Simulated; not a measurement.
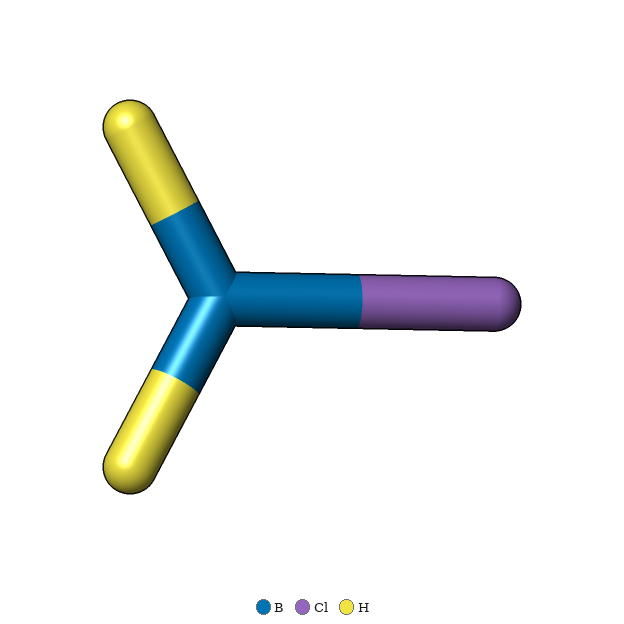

The picture shows a molecular structure as a stick model.

Computed geometry: PBE0-D4/def2-TZVP optimisation.

> Count the atoms of each element.

BClH₂, 4 atoms: 1 boron, 1 chlorine and 2 hydrogen.

> Which point group does it belong to?

C2v.

> How many atoms are distinct by symmetry?

3: 1 B, 1 Cl, 2 H.

> How many bonds of each kind are drawn?

2 B–H, 1 B–Cl. Sticks follow a distance rule.

The parts below concern this one geometry. Atoms keep their numbers from picture to picture.

**Electronic properties**

Method: RKS PBE0-D4/def2-TZVP.

> What is the harmonic zero-point energy?

55.4 kJ/mol.

> Give the dipole moment at this level.

0.54 D.

**Vibrations**

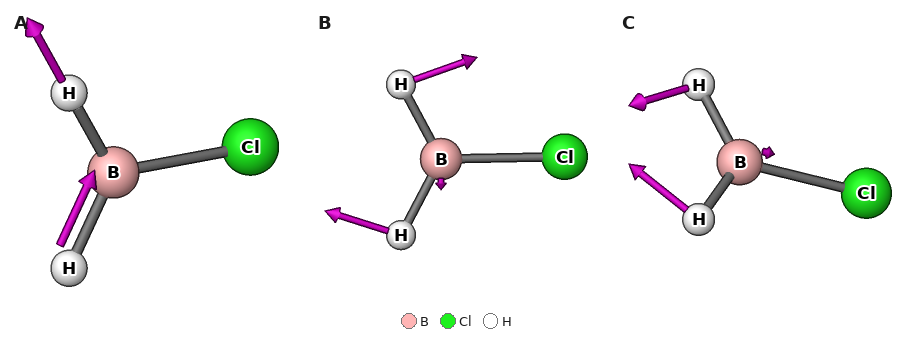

3 normal modes of one molecule or complex, as arrows. Harmonic vibrations computed with RKS PBE0-D4/def2-TZVP at a stationary point of the same level.

> Match the panels to the wavenumbers 866 cm⁻¹, 1218 cm⁻¹, 2727 cm⁻¹.

A: 2727 cm⁻¹, out-of-phase stretching of 2 B–H bonds
B: 866 cm⁻¹, Cl–B–H bending
C: 1218 cm⁻¹, angle bending

**Charges**

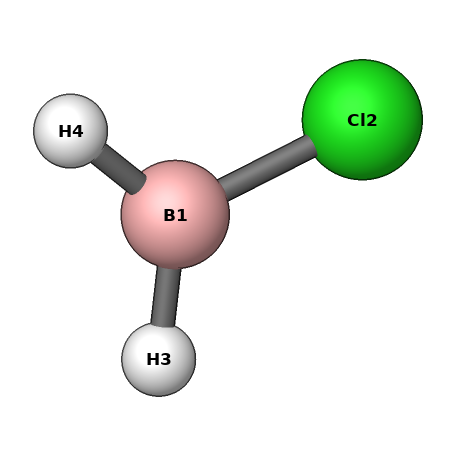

The questions are on Mulliken charges. Method: RKS PBE0-D4/def2-TZVP.

List the Mulliken charges.

| atom | value (e) |
| --- | --- |
| B1 | 0.05 |
| Cl2 | −0.11 |
| H3 | 0.03 |
| H4 | 0.03 |

Mulliken values depend strongly on the basis set and can even reverse the polarity of a bond.

Wall time of the runs with 4 atoms in the input: PBE0-D4/def2-TZVP relaxation, 5.5 s; PBE0-D4/def2-TZVP vibrational analysis, 13 s. They ran on 4 threads of Intel Xeon at 2.5 GHz. Launch command: `dft run in.yaml --threads 4 --pin off --events-out ev --progress --plain --max-ram 9574MiB`. Each time covers all that its run computed. The hosts were shared, so the times are rough. The program was a development build.
